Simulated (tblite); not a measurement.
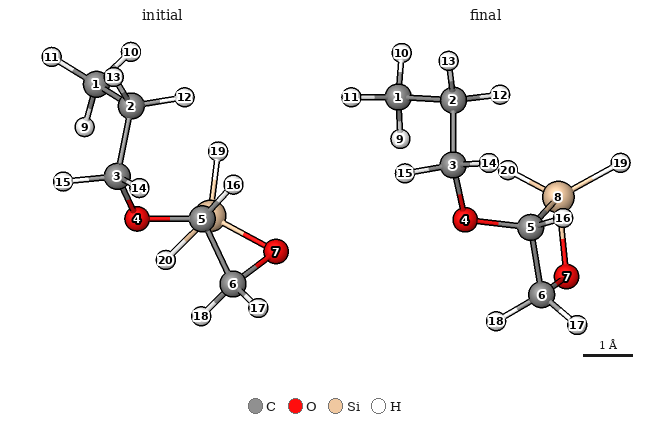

The structure of C$_{5}$H$_{12}$O$_{2}$Si before (left) and after (right) a relaxation, at one scale.

The picture is a ball-and-stick view, seen from a free direction.

These are results of GFN2-xTB geometry optimisation, gas phase (tblite), not measurements. 

**Describe what moved and what it gained.**

The energy falls by 189.0 kJ/mol in 159 geometry steps. H20 moves most after the best rigid fit: 1.89 Å. By element the largest moves are H 1.89 Å, O 1.04 Å, Si 0.70 Å, C 0.54 Å. Some distances before and after: C5–Si8 1.871 → 1.930 Å, O7–Si8 1.699 → 1.653 Å, C1–H10 1.128 → 1.087 Å, C6–O7 1.397 → 1.430 Å. Among the angles between lasting bonds that change: C5–C6–O7 87.6° → 100.4°, O4–C5–Si8 108.3° → 120.2°, C6–O7–Si8 87.6° → 97.5°. Among other motions, torsion angles change about C6–O7 by about 45°, O7–Si8 by about 40°, C5–Si8 by about 40°.

The GFN2-xTB geometry optimisation behind this (20 atoms in its input) needed 2.1 s of wall time on one thread of Arm Neoverse N1, with a peak memory of 0.18 GiB. The host was shared with other jobs, which can slow a run.
